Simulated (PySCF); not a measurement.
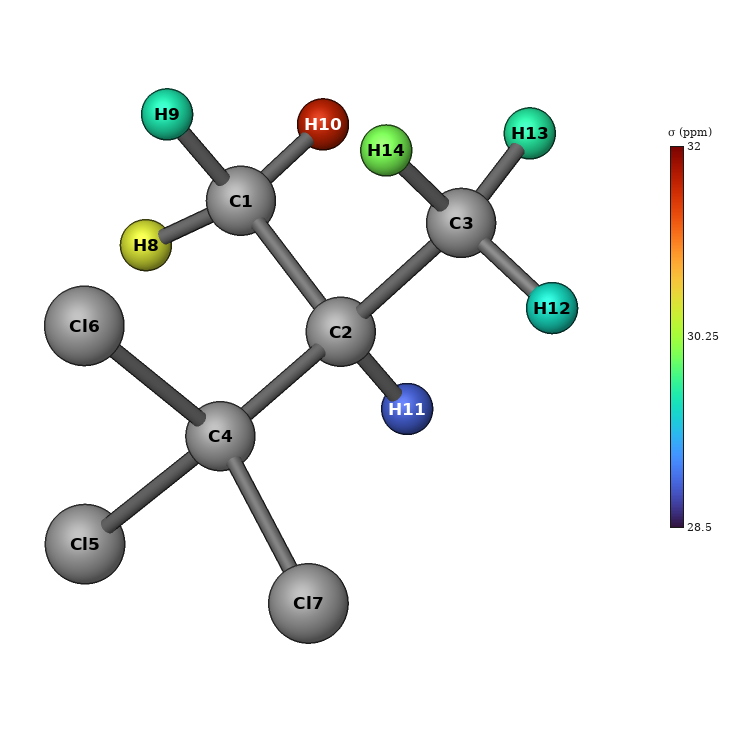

Atoms are coloured by their isotropic NMR shieldings (H only, the others grey). Geometry: a frame of a GFN2-xTB molecular-dynamics simulation, not a minimum. Level of theory: GIAO PBE0/pcSseg-1 NMR shielding, non-relativistic, gas phase (PySCF 2.14.0).

Which H atom is the most shielded (lowest chemical shift)?

Answer. H10 (31.66 ppm).

Which H atom is the least shielded (highest chemical shift)?

Answer. H11 (28.89 ppm).

How wide is the range of H shifts?

Answer. 2.77 ppm.

List the isotropic NMR shieldings of the H atoms.

| atom | σ (ppm) |
| --- | --- |
| H8 | 30.54 |
| H9 | 29.71 |
| H10 | 31.66 |
| H11 | 28.89 |
| H12 | 29.60 |
| H13 | 29.76 |
| H14 | 30.10 |

Timing: the PBE0/pcSseg-1 NMR shielding run behind this (14 atoms in its input) took 57 s of wall time on one thread (processor not recorded).
